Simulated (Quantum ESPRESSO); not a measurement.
# ZnO (P6_3mc): phonons against volume, part 5 of 8

Wanted: mode Grüneisen parameters of ZnO and a free-energy fit over volumes.

Quantum ESPRESSO 7.5; DFT LDA, scalar-relativistic, plane waves, GBRV ultrasoft pseudopotentials.

So far. Step 4 (Self-consistent run): On a basis chosen for the relaxed cell the pressure is 0.13 GPa, small enough for phonons. Step 5 (Born charges and dielectric tensor): The Born charges sum to zero within 0.017 e; the rest is removed before use. Acoustic frequencies in this log differ from zero by the error of the sum rule, which ph.x does not impose.

### 6. A displaced supercell

System of this step: ZnO. The cell holds 32 atoms: 16 Zn and 16 O. Cell: a = 6.379 Å, b = 6.379 Å, c = 10.313 Å, α = 90.0°, β = 90.0°, γ = 120.0°. It derives from ZnO, repeated 2×2×2.

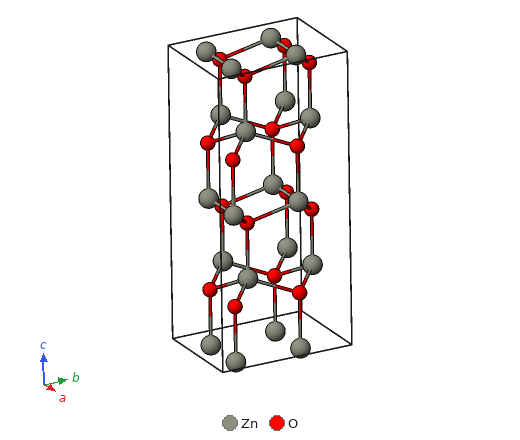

The cell of this step (zinc grey, oxygen red). Some periodic images of atoms are drawn too.

File disp-00001.in:

```
 &control
    calculation='scf',
    prefix='x',
    outdir='./tmp',
    pseudo_dir='./pseudo',
    tprnfor=.true.,
    disk_io='none',
 /
 &system
    ibrav=0,
    nat=32,
    ntyp=2,
    ecutwfc=45.0,
    ecutrho=270.0,
    occupations='fixed',
    nbnd=210,
 /
 &electrons
    conv_thr=1.0d-11,
    mixing_beta=0.7,
    electron_maxstep=100,
 /
ATOMIC_SPECIES
 Zn     65.3800  Zn.upf
 O      15.9990  O.upf
CELL_PARAMETERS angstrom
     6.378953984    0.000000000    0.000000000
    -3.189476992    5.524336200    0.000000000
     0.000000000    0.000000000   10.312620578
ATOMIC_POSITIONS crystal
 Zn     0.168316008   0.333333333   0.251797596
 Zn     0.666666667   0.333333333   0.250148255
 Zn     0.166666667   0.833333333   0.250148255
 Zn     0.666666667   0.833333333   0.250148255
 Zn     0.166666667   0.333333333   0.750148255
 Zn     0.666666667   0.333333333   0.750148255
 Zn     0.166666667   0.833333333   0.750148255
 Zn     0.666666667   0.833333333   0.750148255
 Zn     0.333333333   0.166666667   0.000148255
 Zn     0.833333333   0.166666667   0.000148255
 Zn     0.333333333   0.666666667   0.000148255
 Zn     0.833333333   0.666666667   0.000148255
 Zn     0.333333333   0.166666667   0.500148255
 Zn     0.833333333   0.166666667   0.500148255
 Zn     0.333333333   0.666666667   0.500148255
 Zn     0.833333333   0.666666667   0.500148255
 O      0.333333333   0.166666667   0.189356745
 O      0.833333333   0.166666667   0.189356745
 O      0.333333333   0.666666667   0.189356745
 O      0.833333333   0.666666667   0.189356745
 O      0.333333333   0.166666667   0.689356745
 O      0.833333333   0.166666667   0.689356745
 O      0.333333333   0.666666667   0.689356745
 O      0.833333333   0.666666667   0.689356745
 O      0.166666667   0.333333333   0.439356745
 O      0.666666667   0.333333333   0.439356745
 O      0.166666667   0.833333333   0.439356745
 O      0.666666667   0.833333333   0.439356745
 O      0.166666667   0.333333333   0.939356745
 O      0.666666667   0.333333333   0.939356745
 O      0.166666667   0.833333333   0.939356745
 O      0.666666667   0.833333333   0.939356745
K_POINTS automatic
 4 4 2 0 0 0
```

Launch:

```
$ OMP_NUM_THREADS=1 mpirun -n 2 pw.x -nk 2 -in disp-00001.in > disp-00001.out
```

The program printed:

```text
[banner, memory and clock lines left out]
Program PWSCF v.7.5

     G-vector sticks info

     bravais-lattice index     =            0
     lattice parameter (alat)  =      12.0545  a.u.
     unit-cell volume          =    2452.4220 (a.u.)^3
     number of atoms/cell      =           32
     number of atomic types    =            2
     number of electrons       =       416.00
     number of Kohn-Sham states=          210
     kinetic-energy cutoff     =      45.0000  Ry
     charge density cutoff     =     270.0000  Ry
     scf convergence threshold =      1.0E-11
     mixing beta               =       0.7000
     number of iterations used =            8  plain     mixing
     Exchange-correlation= SLA  PZ   NOGX NOGC
                           (   1   1   0   0   0   0   0)

     celldm(1)=  12.054476  celldm(2)=   0.000000  celldm(3)=   0.000000
     celldm(4)=   0.000000  celldm(5)=   0.000000  celldm(6)=   0.000000

     crystal axes: (cart. coord. in units of alat)
               a(1) = (   1.000000   0.000000   0.000000 )
               a(2) = (  -0.500000   0.866025   0.000000 )
               a(3) = (   0.000000   0.000000   1.616663 )

     reciprocal axes: (cart. coord. in units 2 pi/alat)
               b(1) = (  1.000000  0.577350 -0.000000 )
               b(2) = (  0.000000  1.154701  0.000000 )
               b(3) = (  0.000000 -0.000000  0.618558 )

     PseudoPot. # 1 for Zn read from file:
     ./pseudo/Zn.upf
     Pseudo is Ultrasoft, Zval = 20.0
     Using radial grid of  943 points,  6 beta functions with:
                l(1) =   0
                l(2) =   0
                l(3) =   1
                l(4) =   1
                l(5) =   2
                l(6) =   2
     Q(r) pseudized with  8 coefficients,  rinner =    1.100   1.100   1.100
                                                       1.100   1.100

     PseudoPot. # 2 for O  read from file:
     ./pseudo/O.upf
     Pseudo is Ultrasoft + core correction, Zval =  6.0
     Using radial grid of  737 points,  5 beta functions with:
                l(1) =   0
                l(2) =   0
                l(3) =   1
                l(4) =   1
                l(5) =   2
     Q(r) pseudized with  8 coefficients,  rinner =    0.900   0.900   0.900
                                                       0.900   0.900

     atomic species   valence    mass     pseudopotential
     Zn               20.00    65.38000     Zn( 1.00)
     O                 6.00    15.99900     O ( 1.00)

     No symmetry found

   Cartesian axes

     site n.     atom                  positions (alat units)
         1        Zn     tau(   1) = (   0.0016493   0.2886751   0.4070719  )
         2        Zn     tau(   2) = (   0.5000000   0.2886751   0.4044055  )
         3        Zn     tau(   3) = (  -0.2500000   0.7216878   0.4044055  )
         4        Zn     tau(   4) = (   0.2500000   0.7216878   0.4044055  )
         5        Zn     tau(   5) = (   0.0000000   0.2886751   1.2127371  )
         6        Zn     tau(   6) = (   0.5000000   0.2886751   1.2127371  )
         7        Zn     tau(   7) = (  -0.2500000   0.7216878   1.2127371  )
         8        Zn     tau(   8) = (   0.2500000   0.7216878   1.2127371  )
         9        Zn     tau(   9) = (   0.2500000   0.1443376   0.0002397  )
        10        Zn     tau(  10) = (   0.7500000   0.1443376   0.0002397  )
        11        Zn     tau(  11) = (  -0.0000000   0.5773503   0.0002397  )
        12        Zn     tau(  12) = (   0.5000000   0.5773503   0.0002397  )
        13        Zn     tau(  13) = (   0.2500000   0.1443376   0.8085713  )
        14        Zn     tau(  14) = (   0.7500000   0.1443376   0.8085713  )
        15        Zn     tau(  15) = (  -0.0000000   0.5773503   0.8085713  )
        16        Zn     tau(  16) = (   0.5000000   0.5773503   0.8085713  )
        17        O      tau(  17) = (   0.2500000   0.1443376   0.3061261  )
        18        O      tau(  18) = (   0.7500000   0.1443376   0.3061261  )
        19        O      tau(  19) = (  -0.0000000   0.5773503   0.3061261  )
        20        O      tau(  20) = (   0.5000000   0.5773503   0.3061261  )
        21        O      tau(  21) = (   0.2500000   0.1443376   1.1144577  )
        22        O      tau(  22) = (   0.7500000   0.1443376   1.1144577  )
        23        O      tau(  23) = (  -0.0000000   0.5773503   1.1144577  )
        24        O      tau(  24) = (   0.5000000   0.5773503   1.1144577  )
        25        O      tau(  25) = (   0.0000000   0.2886751   0.7102919  )
        26        O      tau(  26) = (   0.5000000   0.2886751   0.7102919  )
        27        O      tau(  27) = (  -0.2500000   0.7216878   0.7102919  )
        28        O      tau(  28) = (   0.2500000   0.7216878   0.7102919  )
        29        O      tau(  29) = (   0.0000000   0.2886751   1.5186235  )
        30        O      tau(  30) = (   0.5000000   0.2886751   1.5186235  )
        31        O      tau(  31) = (  -0.2500000   0.7216878   1.5186235  )
        32        O      tau(  32) = (   0.2500000   0.7216878   1.5186235  )

     number of k points=    20
                       cart. coord. in units 2pi/alat
        k(    1) = (   0.0000000   0.0000000   0.0000000), wk =   0.0625000
        k(    2) = (   0.0000000   0.0000000  -0.3092790), wk =   0.0625000
        k(    3) = (   0.0000000   0.2886751   0.0000000), wk =   0.1250000
        k(    4) = (   0.0000000   0.2886751  -0.3092790), wk =   0.1250000
        k(    5) = (   0.0000000  -0.5773503   0.0000000), wk =   0.0625000
        k(    6) = (   0.0000000  -0.5773503  -0.3092790), wk =   0.0625000
        k(    7) = (   0.2500000   0.4330127   0.0000000), wk =   0.1250000
        k(    8) = (   0.2500000   0.4330127  -0.3092790), wk =   0.1250000
        k(    9) = (  -0.2500000   0.1443376   0.0000000), wk =   0.1250000
        k(   10) = (   0.2500000   0.1443376   0.0000000), wk =   0.1250000
        k(   11) = (  -0.2500000   0.1443376  -0.3092790), wk =   0.1250000
        k(   12) = (   0.2500000   0.1443376  -0.3092790), wk =   0.1250000
        k(   13) = (   0.5000000  -0.2886751   0.0000000), wk =   0.0625000
        k(   14) = (  -0.5000000  -0.2886751   0.0000000), wk =   0.0625000
        k(   15) = (   0.5000000  -0.2886751  -0.3092790), wk =   0.0625000
        k(   16) = (  -0.5000000  -0.2886751  -0.3092790), wk =   0.0625000
        k(   17) = (  -0.2500000   0.4330127   0.0000000), wk =   0.1250000
        k(   18) = (   0.5000000   0.0000000   0.0000000), wk =   0.1250000
        k(   19) = (  -0.2500000   0.4330127   0.3092790), wk =   0.1250000
[...]
-68.1824 -68.1770 -68.1753 -68.1752 -68.1724 -68.1721 -68.1720 -68.1719
   -68.1718 -68.1717 -68.1717 -68.1709 -68.1701 -68.1700 -68.1698 -68.1691
   -68.1690 -68.1688 -68.1681 -68.1672 -68.1661 -68.1656 -68.1653 -68.1649
   -68.1644 -68.1640 -68.1634 -68.1633 -68.1625 -68.1621 -68.1619 -68.1610
   -68.1603 -68.1591 -68.1590 -68.1583 -68.1581 -68.1561 -68.1550 -68.1546
    -9.0046  -8.6006  -8.5862  -8.2008  -8.1887  -8.1833  -8.1514  -8.0643
    -8.0487  -8.0486  -8.0474  -8.0407  -8.0296  -7.9323  -7.9260  -7.9169
     2.6368   2.6372   2.6384   2.6446   2.6460   2.6469   2.8612   2.8623
     2.8649   2.8751   2.8804   3.0188   3.0215   3.0240   3.0755   3.1515
     3.1534   3.1898   3.2273   3.2273   3.2361   3.2383   3.3650   3.3653
     3.4209   3.4243   3.4249   3.6684   3.6695   3.6723   3.6763   3.6779
     3.6819   3.7128   3.7182   3.7199   3.7218   3.7232   3.7246   3.7945
     3.7962   3.7992   3.8364   3.8386   3.8402   4.0132   4.0145   4.0164
     4.4604   4.4610   4.4853   4.4859   4.4861   4.6013   4.6014   4.6049
     4.6053   4.6522   4.6537   4.6538   4.6811   4.6818   4.6825   4.6846
[...]
9.9840  12.6613

          k = 0.0000 0.0000-0.3093 ( 12486 PWs)   bands (ev):

  -113.5245-113.5234-113.5224-113.5149-113.5104-113.5101-113.5098-113.5097
  -113.5078-113.5055-113.5031-113.5028-113.5019-113.4988-113.4982-113.4945
[...]
11.1171  11.1269

          k = 0.0000 0.2887 0.0000 ( 12512 PWs)   bands (ev):

  -113.5245-113.5234-113.5224-113.5149-113.5104-113.5101-113.5098-113.5097
  -113.5078-113.5056-113.5031-113.5029-113.5019-113.4988-113.4982-113.4945
[...]
10.9947  13.1227

          k = 0.0000 0.2887-0.3093 ( 12494 PWs)   bands (ev):

  -113.5245-113.5234-113.5224-113.5149-113.5104-113.5101-113.5098-113.5097
  -113.5078-113.5055-113.5031-113.5029-113.5019-113.4988-113.4982-113.4945
[...]
11.7023  11.7141

          k = 0.0000-0.5774 0.0000 ( 12490 PWs)   bands (ev):

  -113.5245-113.5234-113.5224-113.5149-113.5104-113.5101-113.5098-113.5097
  -113.5078-113.5055-113.5031-113.5029-113.5019-113.4988-113.4982-113.4945
[...]
12.4661  12.4664

          k = 0.0000-0.5774-0.3093 ( 12516 PWs)   bands (ev):

  -113.5245-113.5234-113.5225-113.5149-113.5104-113.5101-113.5098-113.5097
  -113.5078-113.5056-113.5031-113.5029-113.5019-113.4988-113.4982-113.4945
[...]
12.8417  12.8438

          k = 0.2500 0.4330 0.0000 ( 12511 PWs)   bands (ev):

  -113.5245-113.5234-113.5225-113.5149-113.5104-113.5101-113.5098-113.5097
  -113.5078-113.5056-113.5031-113.5029-113.5019-113.4988-113.4982-113.4945
[...]
12.0938  13.5899

          k = 0.2500 0.4330-0.3093 ( 12506 PWs)   bands (ev):

  -113.5245-113.5234-113.5224-113.5149-113.5104-113.5101-113.5098-113.5097
  -113.5078-113.5056-113.5031-113.5029-113.5019-113.4988-113.4982-113.4945
[...]
12.5555  12.5685

          k =-0.2500 0.1443 0.0000 ( 12512 PWs)   bands (ev):

[...]
10.9947  13.1240

          k = 0.2500 0.1443 0.0000 ( 12512 PWs)   bands (ev):

[...]
10.9947  13.1279

          k =-0.2500 0.1443-0.3093 ( 12494 PWs)   bands (ev):

[...]
11.7023  11.7141

          k = 0.2500 0.1443-0.3093 ( 12494 PWs)   bands (ev):

[...]
11.7022  11.7142

          k = 0.5000-0.2887 0.0000 ( 12490 PWs)   bands (ev):

[...]
12.4644  12.4681

          k =-0.5000-0.2887 0.0000 ( 12490 PWs)   bands (ev):

[...]
12.4645  12.4679

          k = 0.5000-0.2887-0.3093 ( 12516 PWs)   bands (ev):

[...]
12.8378  12.8453

          k =-0.5000-0.2887-0.3093 ( 12516 PWs)   bands (ev):

[...]
12.8405  12.8457

          k =-0.2500 0.4330 0.0000 ( 12511 PWs)   bands (ev):

  -113.5245-113.5234-113.5224-113.5149-113.5104-113.5101-113.5098-113.5097
  -113.5078-113.5056-113.5031-113.5029-113.5019-113.4988-113.4982-113.4945
[...]
12.0939  13.5905

          k = 0.5000 0.0000 0.0000 ( 12511 PWs)   bands (ev):

  -113.5245-113.5234-113.5224-113.5149-113.5104-113.5101-113.5098-113.5097
  -113.5078-113.5056-113.5031-113.5029-113.5019-113.4988-113.4982-113.4945
[...]
12.0938  13.5910

          k =-0.2500 0.4330 0.3093 ( 12506 PWs)   bands (ev):

  -113.5245-113.5234-113.5224-113.5149-113.5104-113.5101-113.5098-113.5097
  -113.5078-113.5056-113.5031-113.5029-113.5019-113.4988-113.4982-113.4945
[...]
12.5557  12.5686

          k = 0.5000 0.0000-0.3093 ( 12506 PWs)   bands (ev):

  -113.5245-113.5234-113.5224-113.5149-113.5104-113.5101-113.5098-113.5097
  -113.5078-113.5056-113.5031-113.5029-113.5019-113.4988-113.4982-113.4945
[...]
4.6788   4.6879   4.7001   4.7009   4.7089   4.7096   4.7400   4.7478
     4.8156   4.8174   4.8197   4.8203   4.8215   4.8246   4.8767   4.8802
     5.2932   5.2969   5.4949   5.5024   5.6476   5.6488   5.6508   5.6517
     5.7244   5.7300   5.7566   5.7668   6.3083   6.3100   6.3158   6.3180
     6.7501   6.7532   6.7576   6.7618   7.1218   7.1347   7.1364   7.1373
     7.1482   7.1501   7.2205   7.2299   7.2334   7.2380   7.2492   7.2554
     7.6945   7.7038   7.8535   7.8651   8.1297   8.1307   8.1399   8.1457
     8.2958   8.3010   8.3063   8.3091   8.5678   8.5752   8.6031   8.6157
    12.5556  12.5685

     highest occupied, lowest unoccupied level (ev):     9.1776    9.9840

!    total energy              =   -7897.57291682 Ry
     estimated scf accuracy    <          6.7E-12 Ry

     The total energy is the sum of the following terms:
     one-electron contribution =   -6337.46194308 Ry
     hartree contribution      =    3344.96875023 Ry
     xc contribution           =    -781.70553783 Ry
     ewald contribution        =   -4123.37418614 Ry

     convergence has been achieved in  15 iterations

     Forces acting on atoms (cartesian axes, Ry/au):

     atom    1 type  1   force =    -0.00457932    0.00007993   -0.00795305
     atom    2 type  1   force =     0.00112494   -0.00019580   -0.00066860
     atom    3 type  1   force =     0.00025250   -0.00050542   -0.00056433
     atom    4 type  1   force =    -0.00008960    0.00069939   -0.00077352
     atom    5 type  1   force =     0.00001017    0.00000015    0.00050343
     atom    6 type  1   force =    -0.00000840    0.00004679    0.00025604
     atom    7 type  1   force =    -0.00004013   -0.00001847    0.00023141
     atom    8 type  1   force =     0.00004063   -0.00002847    0.00028143
     atom    9 type  1   force =    -0.00029370    0.00017359    0.00005256
     atom   10 type  1   force =     0.00038031    0.00021449    0.00097053
     atom   11 type  1   force =     0.00000792   -0.00038931    0.00051357
     atom   12 type  1   force =    -0.00002976    0.00000042    0.00009800
     atom   13 type  1   force =     0.00080370   -0.00046149    0.00073397
     atom   14 type  1   force =    -0.00070799   -0.00041214    0.00030302
     atom   15 type  1   force =     0.00000511    0.00087259    0.00051734
     atom   16 type  1   force =    -0.00002922    0.00000016    0.00009680
[...]
atom   25 type  2   force =     0.00010369    0.00000224    0.00443385
     atom   26 type  2   force =    -0.00013679    0.00000369    0.00026654
     atom   27 type  2   force =    -0.00000984    0.00007377    0.00018659
     atom   28 type  2   force =    -0.00000294   -0.00007680    0.00034771
     atom   29 type  2   force =     0.00011568   -0.00000016   -0.00043014
     atom   30 type  2   force =    -0.00011842    0.00002104   -0.00021086
     atom   31 type  2   force =    -0.00001360    0.00006066   -0.00012164
     atom   32 type  2   force =     0.00002295   -0.00008146   -0.00030009

     Total force =     0.011327     Total SCF correction =     0.000009
     Message from routine punch:
     Nothing written, as per user request (disk_io='none')
```

Elapsed: 26 min, on 2 MPI ranks of Arm Neoverse V2, shared host.

This step gave:

| Quantity | Value |
| --- | --- |
| gap on the k-mesh | 0.8064 eV |

Force (size) by element, in eV/Å:

```csv
element,atoms,mean,spread (r.m.s.),least,largest
Zn,16,0.030,0.054,0.003,0.236
O,16,0.022,0.031,0.004,0.114
```

The atoms with the largest values:

```csv
atom,"x, y, z (Å)",force (eV/Å)
Zn1,"0.01, 1.84, 2.60","-0.118, 0.002, -0.204"
O25,"0.00, 1.84, 4.53","0.003, 0.000, 0.114"
O18,"4.78, 0.92, 1.95","0.069, 0.040, 0.037"
O19,"0.00, 3.68, 1.95","0.000, -0.034, 0.020"
Zn2,"3.19, 1.84, 2.58","0.029, -0.005, -0.017"
Zn13,"1.59, 0.92, 5.16","0.021, -0.012, 0.019"
Zn10,"4.78, 0.92, 0.00","0.010, 0.006, 0.025"
Zn4,"1.59, 4.60, 2.58","-0.002, 0.018, -0.020"
```

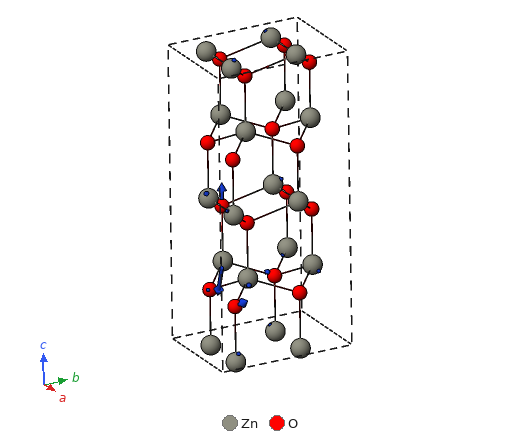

Force as arrows, the longest 0.236 eV/Å. Some periodic images of atoms are drawn too.

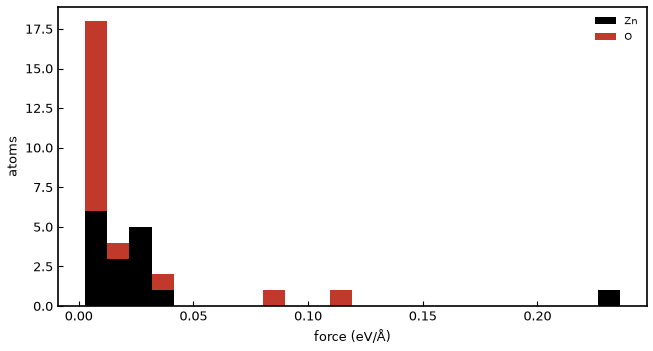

Force as a stacked histogram.

At this level the gap is 0.81 eV on the k-mesh of the self-consistent run, which can miss the band edges.

### 7. A displaced supercell

One atom (for the harmonic constants) or a pair of atoms (for the cubic ones) is moved by a few hundredths of an ångström; the forces on all atoms give a column of force constants. The threshold is tight because the forces are small.

disp-00002.in, as its differences from disp-00001.in of step 6:

```diff
@@ -30,3 +30,3 @@
 ATOMIC_POSITIONS crystal
- Zn     0.168316008   0.333333333   0.251797596
+ Zn     0.165017326   0.333333333   0.248498914
  Zn     0.666666667   0.333333333   0.250148255
```

Launch:

```
$ OMP_NUM_THREADS=1 mpirun -n 2 pw.x -nk 2 -in disp-00002.in > disp-00002.out
```

The program printed:

```text
[banner, memory and clock lines left out]
Program PWSCF v.7.5

     G-vector sticks info

     bravais-lattice index     =            0
     lattice parameter (alat)  =      12.0545  a.u.
     unit-cell volume          =    2452.4220 (a.u.)^3
     number of atoms/cell      =           32
     number of atomic types    =            2
     number of electrons       =       416.00
     number of Kohn-Sham states=          210
     kinetic-energy cutoff     =      45.0000  Ry
[...]
atom    1 type  1   force =     0.00493839    0.00008682    0.00744389
     atom    2 type  1   force =    -0.00113049    0.00019524    0.00063249
     atom    3 type  1   force =    -0.00025049    0.00050680    0.00052782
[...]
atom   31 type  2   force =     0.00001353   -0.00006153    0.00015030
     atom   32 type  2   force =    -0.00002214    0.00008243    0.00032910

     Total force =     0.011039     Total SCF correction =     0.000008
     Message from routine punch:
     Nothing written, as per user request (disk_io='none')
[key lines of the parts left out:]
!    total energy              =   -7897.57292114 Ry
convergence has been achieved in  16 iterations
```

Elapsed: 27 min, on 2 MPI ranks; 54 min of CPU time.

(Part 5 of 8 ends here.)

[Logs are printed without paths, hosts, clocks, repeated set-up lines and the standing remarks that a program may print on its own settings, such as how far it seeks lower states.]

[Hosts, paths, dates, database ids (printed as entryN), source tags and the programs' standing remarks are cut or masked in the printed files.]

[A step with changed settings may run another functional than the one named; its input shows which.]

[Of the runs on displaced cells, only some may be shown.]
